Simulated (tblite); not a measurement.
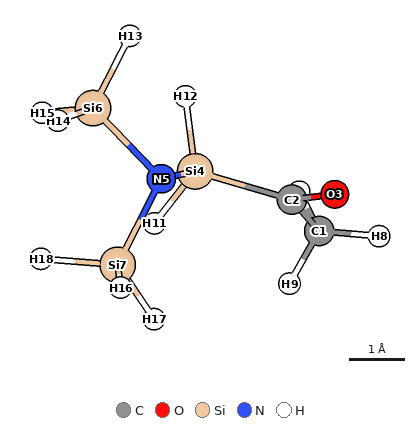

Figure 1. The starting structure (ball-and-stick view, seen at a tilt; atoms are numbered from 1 in the order of the input). Bond lengths as drawn: C–C 1.50 Å, C–H 1.10 to 1.12 Å, C–O 1.23 Å, C–Si 1.84 Å, H–Si 1.45 to 1.50 Å and N–Si 1.77 to 1.80 Å.

Geometry relaxation, with input and output: C2H11NOSi3 (part 1 of 3)

The run: geometry relaxation of C2H11NOSi3. Method and program: GFN2-xTB geometry optimisation, gas phase (tblite 0.8.0).

It belongs to a series of runs on one base structure; here: H on Si replaced by N(SiH3)2.

**Input**
```
{"job": {"kind": "relax", "xc": "GFN2-xTB", "basis": "xTB"}, "charge": 0, "multiplicity": 1}
C      3.050900    -0.758900    -0.205400
C      1.846700    -0.126100     0.430400
O      1.823100     0.001800     1.653500
Si     0.488300     0.410700    -0.691200
N     -1.082600     0.353000     0.171300
Si    -2.075600     1.661600    -0.564100
Si    -1.878300    -1.200300    -0.151800
H      3.905200    -0.867700     0.478000
H      2.695900    -1.718500    -0.639800
H      3.313600    -0.072700    -1.052400
H      0.453100    -0.565500    -1.803200
H      0.708000     1.762600    -1.193300
H     -1.479700     2.970100    -0.204600
H     -3.409500     1.495200    -0.014900
H     -2.043900     1.539400    -2.021300
H     -2.797300    -1.554000     0.979000
H     -0.850300    -2.233400    -0.341200
H     -2.676500    -1.091000    -1.370000
```

The first line tells a small driver script what to run in tblite; the rest is the geometry in Å.

Launched with:
```bash
OMP_NUM_THREADS=1 python <driver script> task.json out
```

**What the program printed**
```
step      E/eV     max force
  0    -600.94068    3.117
  1    -601.09818    2.904
  2    -601.18701    0.959
  3    -601.22376    0.725
  4    -601.28671    0.502
  5    -601.31400    0.360
  6    -601.34387    0.465
  7    -601.37262    0.521
  8    -601.41390    0.657
  9    -601.45159    0.521
 10    -601.48644    0.483
 11    -601.51647    0.441
 12    -601.54591    0.476
 13    -601.57514    0.465
 14    -601.59751    0.324
 15    -601.60931    0.224
 16    -601.61642    0.180
 17    -601.62375    0.191
 18    -601.63090    0.204
 19    -601.63815    0.178
 20    -601.64486    0.206
 21    -601.65092    0.270
 22    -601.65647    0.231
 23    -601.66099    0.137
 24    -601.66453    0.130
 25    -601.66781    0.140
 26    -601.67146    0.198
 27    -601.67597    0.197
 28    -601.68101    0.154
 29    -601.68550    0.133
 30    -601.68902    0.120
 31    -601.69235    0.165
 32    -601.69654    0.176
 33    -601.70120    0.204
 34    -601.70505    0.174
 35    -601.70796    0.127
 36    -601.71065    0.145
 37    -601.71395    0.152
 38    -601.71952    0.172
 39    -601.72476    0.191
 40    -601.72810    0.089
 41    -601.72936    0.063
 42    -601.73004    0.076
 43    -601.73085    0.091
 44    -601.73204    0.097
 45    -601.73369    0.085
 46    -601.73466    0.079
 47    -601.73538    0.061
 48    -601.73609    0.075
 49    -601.73692    0.072
 50    -601.73780    0.070
 51    -601.73860    0.060
 52    -601.73926    0.068
 53    -601.73988    0.072
 54    -601.74054    0.066
 55    -601.74117    0.059
 56    -601.74169    0.053
 57    -601.74208    0.055
 58    -601.74237    0.058
 59    -601.74260    0.032
 60    -601.74277    0.029
 61    -601.74290    0.029
 62    -601.74303    0.025
 63    -601.74317    0.036
 64    -601.74334    0.039
 65    -601.74350    0.035
 66    -601.74367    0.038
 67    -601.74389    0.050
 68    -601.74425    0.062
 69    -601.74469    0.065
 70    -601.74506    0.046
 71    -601.74528    0.038
 72    -601.74546    0.035
 73    -601.74574    0.062
 74    -601.74626    0.092
 75    -601.74709    0.103
 76    -601.74818    0.103
 77    -601.74946    0.112
 78    -601.75099    0.093
 79    -601.75276    0.130
 80    -601.75464    0.144
 81    -601.73224    0.971
 82    -601.75691    0.114
 83    -601.75828    0.104
 84    -601.76075    0.396
 85    -601.76355    0.104
 86    -601.76579    0.120
 87    -601.76118    0.689
 88    -601.77202    0.104
 89    -601.77464    0.078
 90    -601.76182    0.723
 91    -601.77728    0.049
 92    -601.77879    0.055
 93    -601.77087    0.643
 94    -601.78137    0.080
 95    -601.78286    0.098
 96    -601.77480    0.654
 97    -601.78647    0.142
 98    -601.78852    0.135
 99    -601.77942    0.728
100    -601.79368    0.088
101    -601.79601    0.107
102    -601.79606    0.430
103    -601.80061    0.112
104    -601.80190    0.078
105    -601.80316    0.311
106    -601.80551    0.101
107    -601.80675    0.084
108    -601.81005    0.149
109    -601.81218    0.125
110    -601.81419    0.107
111    -601.81563    0.193
112    -601.81969    0.219
113    -601.82330    0.258
114    -601.82782    0.521
115    -601.83146    0.255
116    -601.83484    0.132
117    -601.83841    0.104
118    -601.84134    0.164
119    -601.84402    0.153
120    -601.84692    0.142
121    -601.84946    0.098
122    -601.85042    0.165
123    -601.85178    0.096
124    -601.85305    0.068
125    -601.85429    0.075
126    -601.85499    0.058
127    -601.85543    0.057
128    -601.85586    0.069
129    -601.85627    0.051
130    -601.85666    0.040
131    -601.85682    0.033
132    -601.85697    0.022
133    -601.85708    0.022
134    -601.85720    0.026
135    -601.85733    0.030
136    -601.85746    0.027
137    -601.85757    0.025
138    -601.85765    0.025
139    -601.85773    0.025
140    -601.85783    0.026
141    -601.85797    0.032
142    -601.85811    0.032
143    -601.85824    0.028
144    -601.85838    0.034
145    -601.85855    0.038
146    -601.85874    0.038
147    -601.85891    0.026
148    -601.85902    0.020
149    -601.85909    0.021
150    -601.85915    0.024
151    -601.85923    0.023
152    -601.85931    0.023
153    -601.85942    0.028
154    -601.85956    0.027
155    -601.85969    0.025
156    -601.85981    0.027
157    -601.85989    0.033
158    -601.85998    0.033
159    -601.86010    0.035
160    -601.86025    0.045
161    -601.86041    0.041
162    -601.86056    0.031
163    -601.86071    0.031
164    -601.86084    0.031
165    -601.86095    0.035
166    -601.86107    0.031
167    -601.86130    0.036
168    -601.86149    0.040
169    -601.86175    0.053
170    -601.86197    0.043
171    -601.86215    0.027
172    -601.86227    0.023
173    -601.86237    0.027
174    -601.86243    0.030
175    -601.86252    0.022
176    -601.86263    0.018
177    -601.86271    0.022
178    -601.86282    0.026
179    -601.86291    0.028
180    -601.86301    0.025
181    -601.86309    0.023
182    -601.86316    0.023
183    -601.86325    0.028
184    -601.86337    0.037
185    -601.86351    0.034
186    -601.86365    0.024
187    -601.86378    0.026
188    -601.86389    0.030
189    -601.86401    0.027
190    -601.86414    0.022
191    -601.86426    0.025
192    -601.86436    0.022
193    -601.86441    0.016
194    -601.86445    0.013
195    -601.86448    0.015
196    -601.86451    0.018
197    -601.86454    0.023
198    -601.86458    0.017
199    -601.86463    0.012
200    -601.86465    0.013
201    -601.86469    0.013
202    -601.86472    0.021
203    -601.86477    0.021
204    -601.86484    0.025
205    -601.86494    0.033
206    -601.86508    0.040
207    -601.86527    0.043
208    -601.86550    0.044
209    -601.86576    0.041
210    -601.86603    0.038
211    -601.86628    0.048
212    -601.86649    0.050
213    -601.86672    0.051
214    -601.86679    0.068
215    -601.86705    0.029
216    -601.86715    0.029
217    -601.86738    0.030
218    -601.86750    0.028
219    -601.86775    0.026
220    -601.86786    0.025
221    -601.86794    0.024
222    -601.86799    0.020
223    -601.86803    0.013
224    -601.86806    0.015
225    -601.86812    0.015
226    -601.86816    0.021
227    -601.86820    0.022
228    -601.86824    0.017
229    -601.86828    0.013
230    -601.86830    0.013
231    -601.86832    0.014
232    -601.86834    0.011
233    -601.86836    0.012
234    -601.86837    0.006
```

**Trajectory as extended XYZ (Å, eV, eV/Å), 27 of the 235 frames kept, from step=0 to step=234**
```
18
Properties=species:S:1:pos:R:3:forces:R:3 step=0 energy=-600.94068
C     3.0509   -0.7589   -0.2054   -0.0820   0.3890  -1.2040
C     1.8467   -0.1261    0.4304    1.4050  -0.5100   2.7350
O     1.8231    0.0018    1.6535   -0.2990   0.0710  -1.2080
Si    0.4883    0.4107   -0.6912   -1.8480   0.1400  -0.1670
N    -1.0826    0.3530    0.1713    0.1500   0.2800  -1.9710
Si   -2.0756    1.6616   -0.5641    0.4580   0.0540   0.8390
Si   -1.8783   -1.2003   -0.1518   -0.2500  -0.1960   0.9790
H     3.9052   -0.8677    0.4780   -0.4990  -0.1330  -0.2790
H     2.6959   -1.7185   -0.6398    0.5580   0.5300   0.3080
H     3.3136   -0.0727   -1.0524    0.0520  -0.7620   0.5640
H     0.4531   -0.5655   -1.8032    0.1850   0.2750  -0.0640
H     0.7080    1.7626   -1.1933    0.2330   0.0090  -0.0150
H    -1.4797    2.9701   -0.2046   -0.1410  -0.3990  -0.0260
H    -3.4095    1.4952   -0.0149   -0.0910   0.0280   0.0060
H    -2.0439    1.5394   -2.0213   -0.1260   0.0350  -0.0500
H    -2.7973   -1.5540    0.9790    0.4690   0.2800  -0.4210
H    -0.8503   -2.2334   -0.3412   -0.1330   0.0430   0.1120
H    -2.6765   -1.0910   -1.3700   -0.0410  -0.1350  -0.1390
18
Properties=species:S:1:pos:R:3:forces:R:3 step=9 energy=-601.45159
C     3.0504   -0.7349   -0.2080    0.3230  -0.2770   0.3000
C     1.8678   -0.1408    0.5211   -0.0990  -0.0500  -0.1700
O     1.8343   -0.0019    1.7233    0.0020  -0.0670  -0.4040
Si    0.4942    0.3943   -0.7313    0.0950  -0.1100  -0.0150
N    -1.1452    0.3212   -0.1942   -0.2910  -0.0280   0.2170
Si   -2.1492    1.7214   -0.5583    0.2300  -0.1530   0.0910
Si   -1.9303   -1.2571   -0.1514    0.0770   0.1850   0.1520
H     3.9019   -0.9014    0.4616   -0.1560   0.1230  -0.0930
H     2.7654   -1.6991   -0.6308   -0.1360   0.0500   0.0950
H     3.3479   -0.1148   -1.0485   -0.0570   0.1550   0.0960
H     0.5833   -0.4851   -1.9093    0.1930   0.0000   0.0180
H     0.8256    1.7461   -1.1642    0.0710   0.1540   0.0360
H    -1.4543    2.9486   -0.1131   -0.2230  -0.3240  -0.0360
H    -3.4772    1.5124    0.0413    0.2610   0.0760  -0.0550
H    -2.1773    1.6437   -2.0224   -0.2480   0.2990  -0.0630
H    -2.7548   -1.4428    1.0685    0.2450   0.1660  -0.3410
H    -0.8642   -2.2668   -0.2413   -0.1520   0.0620   0.0820
H    -2.7269   -1.2368   -1.3841   -0.1360  -0.2640   0.0880
18
Properties=species:S:1:pos:R:3:forces:R:3 step=18 energy=-601.63090
C     3.0715   -0.7567   -0.1891    0.0780  -0.0740   0.1230
C     1.8503   -0.1789    0.4878   -0.0160  -0.0050  -0.0690
O     1.7778   -0.0199    1.6840   -0.0370  -0.0800  -0.1470
Si    0.5319    0.3859   -0.8030    0.0850  -0.0270  -0.0240
N    -1.1493    0.2930   -0.4004   -0.1260  -0.0060   0.0410
Si   -2.1671    1.7023   -0.6006   -0.0700   0.1470   0.0700
Si   -1.9358   -1.2553   -0.1814    0.0010  -0.1250   0.0960
H     3.9016   -0.8984    0.5010   -0.0460   0.0480   0.0530
H     2.7977   -1.7237   -0.6105   -0.0050   0.0690  -0.0200
H     3.3753   -0.1037   -1.0064   -0.0480  -0.0590   0.0600
H     0.7798   -0.4249   -1.9976   -0.0050  -0.0820  -0.0960
H     0.9202    1.7614   -1.0887   -0.0570   0.1950  -0.0190
H    -1.4762    2.8515   -0.0232    0.0650  -0.0020  -0.0300
H    -3.4474    1.5280    0.0891    0.0800  -0.1360  -0.0010
H    -2.4181    1.8953   -2.0326    0.0260   0.0090  -0.0090
H    -2.6845   -1.2537    1.0759   -0.0140   0.0890  -0.0380
H    -0.9067   -2.2918   -0.1260    0.0710   0.0170  -0.0280
H    -2.8298   -1.5042   -1.3195    0.0160   0.0230   0.0380
18
Properties=species:S:1:pos:R:3:forces:R:3 step=27 energy=-601.67597
C     3.0746   -0.7699   -0.1671   -0.0080  -0.0100   0.0070
C     1.8064   -0.2014    0.4316    0.1020   0.0060  -0.0010
O     1.6725   -0.0781    1.6273   -0.1340  -0.0290  -0.0850
Si    0.5264    0.4069   -0.8863    0.1620  -0.0690   0.0880
N    -1.1549    0.2866   -0.4906    0.0710   0.0130   0.0840
Si   -2.1603    1.7120   -0.5907   -0.0830   0.0720   0.0130
Si   -1.9102   -1.2546   -0.1573   -0.0260  -0.1060  -0.0200
H     3.8631   -0.8929    0.5754   -0.1000   0.0460   0.0060
H     2.8401   -1.7423   -0.5973   -0.0140   0.0190  -0.0140
H     3.4139   -0.1215   -0.9731   -0.0140  -0.0340   0.0470
H     0.8086   -0.4111   -2.0693   -0.0220   0.0270  -0.1170
H     0.8609    1.8177   -1.0807   -0.0030   0.0090  -0.0750
H    -1.4284    2.8400   -0.0156   -0.0420  -0.0350   0.0180
H    -3.3995    1.4191    0.1271    0.0340   0.0380   0.0140
H    -2.4576    1.9822   -2.0012    0.0130  -0.0070  -0.0230
H    -2.6762   -1.1359    1.0830    0.0670  -0.0270   0.0140
H    -0.8597   -2.2736   -0.0998   -0.0130   0.0730   0.0570
H    -2.8286   -1.5768   -1.2567    0.0100   0.0130  -0.0140
18
Properties=species:S:1:pos:R:3:forces:R:3 step=36 energy=-601.71065
C     3.0646   -0.7737   -0.1322   -0.0260  -0.0250  -0.0540
C     1.7486   -0.2287    0.3748    0.0730  -0.0190  -0.0860
O     1.4982   -0.1746    1.5568   -0.0480  -0.0100  -0.0920
Si    0.5302    0.4138   -0.9802    0.0510   0.0220   0.0560
N    -1.1279    0.2935   -0.4980    0.0350   0.0060  -0.0460
Si   -2.1476    1.7075   -0.5728   -0.0650   0.0800   0.0120
Si   -1.8775   -1.2429   -0.1401    0.0450  -0.0940   0.0170
H     3.7910   -0.8874    0.6710   -0.0460   0.0260  -0.0150
H     2.8713   -1.7477   -0.5774   -0.0440  -0.0690   0.0420
H     3.4640   -0.1469   -0.9270   -0.0430   0.0930   0.1020
H     0.7869   -0.3348   -2.2174   -0.0030  -0.0260   0.0090
H     0.8248    1.8327   -1.1778    0.0720   0.0130  -0.0200
H    -1.4310    2.8323    0.0192    0.0070   0.0270   0.0260
H    -3.3569    1.3820    0.1780   -0.0250   0.0540  -0.0290
H    -2.4502    2.0021   -1.9786   -0.0190  -0.0210   0.0130
H    -2.6041   -1.1063    1.1179   -0.0480  -0.0190   0.0190
H    -0.7994   -2.2203   -0.0195    0.0140  -0.0460  -0.0320
H    -2.7939   -1.5943   -1.2379    0.0730   0.0080   0.0770
18
Properties=species:S:1:pos:R:3:forces:R:3 step=45 energy=-601.73369
C     3.0381   -0.7844   -0.1067   -0.0230   0.0040  -0.0280
C     1.6806   -0.2679    0.2940   -0.0150   0.0190  -0.0260
O     1.3156   -0.2781    1.4472   -0.0210  -0.0260   0.0530
Si    0.5345    0.4406   -1.0811   -0.0330   0.0160   0.0240
N    -1.1092    0.3094   -0.5488    0.0300   0.0080   0.0100
Si   -2.1435    1.7173   -0.5506   -0.0360   0.0480   0.0330
Si   -1.8016   -1.2331   -0.0964    0.0130  -0.0840  -0.0090
H     3.6897   -0.8849    0.7575    0.0300   0.0120   0.0270
H     2.9012   -1.7660   -0.5553   -0.0250  -0.0280  -0.0410
H     3.4851   -0.1351   -0.8542   -0.0050   0.0250   0.0120
H     0.7791   -0.2889   -2.3317   -0.0140  -0.0310   0.0070
H     0.8670    1.8559   -1.2613    0.0170  -0.0310   0.0090
H    -1.4278    2.8333    0.0652    0.0090   0.0020  -0.0040
H    -3.3505    1.3902    0.2067    0.0210   0.0110  -0.0260
H    -2.4779    2.0370   -1.9406   -0.0090   0.0130  -0.0420
H    -2.5466   -1.0783    1.1497    0.0270   0.0140   0.0220
H    -0.7252   -2.2129    0.0323    0.0290   0.0330  -0.0100
H    -2.7175   -1.6478   -1.1672    0.0070  -0.0030  -0.0100
```

Timing: the GFN2-xTB geometry optimisation behind this (18 atoms in its input) needed 3.5 s on one thread of Arm Neoverse N1, with a peak memory of 0.18 GiB. The host was shared with other jobs.
